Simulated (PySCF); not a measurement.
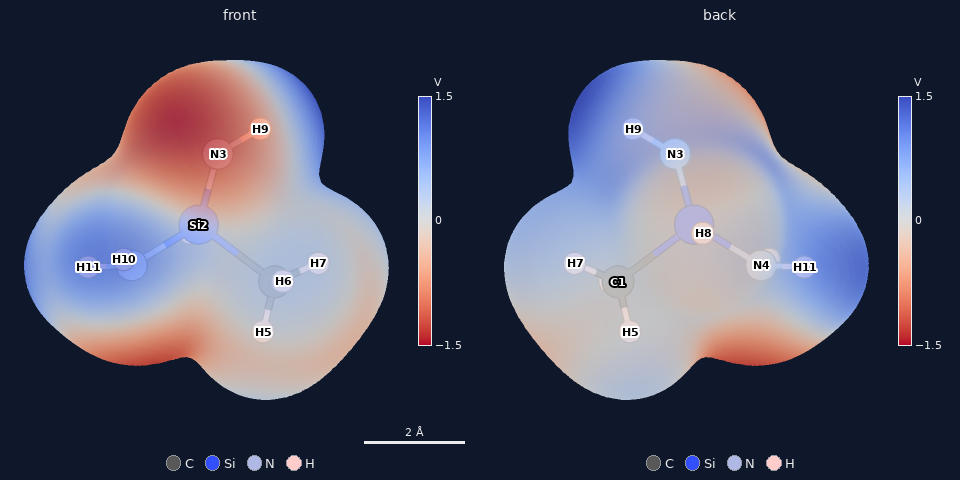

Figure. CH7N2Si (doublet). The molecular electrostatic potential painted on the density surface at 0.001 e/bohr³, seen from the front and from behind; the colour scale runs from red (negative) to blue (positive).

Geometry: GFN2-xTB.

Level of theory: PySCF 2.14.0, density-fitted response routines, UKS B3LYP, pcH-1 on C H N Si, non-relativistic, mean-field spin-orbit, GIAO.

```yaml
atoms:
  - { symbol: C, position_ang: [-1.3067, -0.5627, -0.2074] }
  - { symbol: Si, position_ang: [0.2770, 0.4111, 0.4092] }
  - { symbol: N, position_ang: [0.2968, 1.7435, -0.5912] }
  - { symbol: N, position_ang: [1.5760, -0.6843, 0.1077] }
  - { symbol: H, position_ang: [-1.3107, -1.5284, 0.2756] }
  - { symbol: H, position_ang: [-1.2586, -0.6817, -1.2794] }
  - { symbol: H, position_ang: [-2.1902, -0.0028, 0.0632] }
  - { symbol: H, position_ang: [0.1380, 0.4239, 1.8702] }
  - { symbol: H, position_ang: [-0.4817, 2.3845, -0.6247] }
  - { symbol: H, position_ang: [1.9453, -0.7319, -0.8273] }
  - { symbol: H, position_ang: [2.3202, -0.7685, 0.7783] }
```

### Describe the electrostatic potential map.

The most negative region (about −1.4 V) lies over N3, the most positive (about +1.4 V) over H9. N3 is a likely acceptor of a hydrogen bond.

Timing: the PySCF run behind this (11 atoms in its input) took 26 s (wall time) on one thread of Arm Neoverse V1, with a peak memory of 0.69 GiB. The host was shared, so the time is rough.
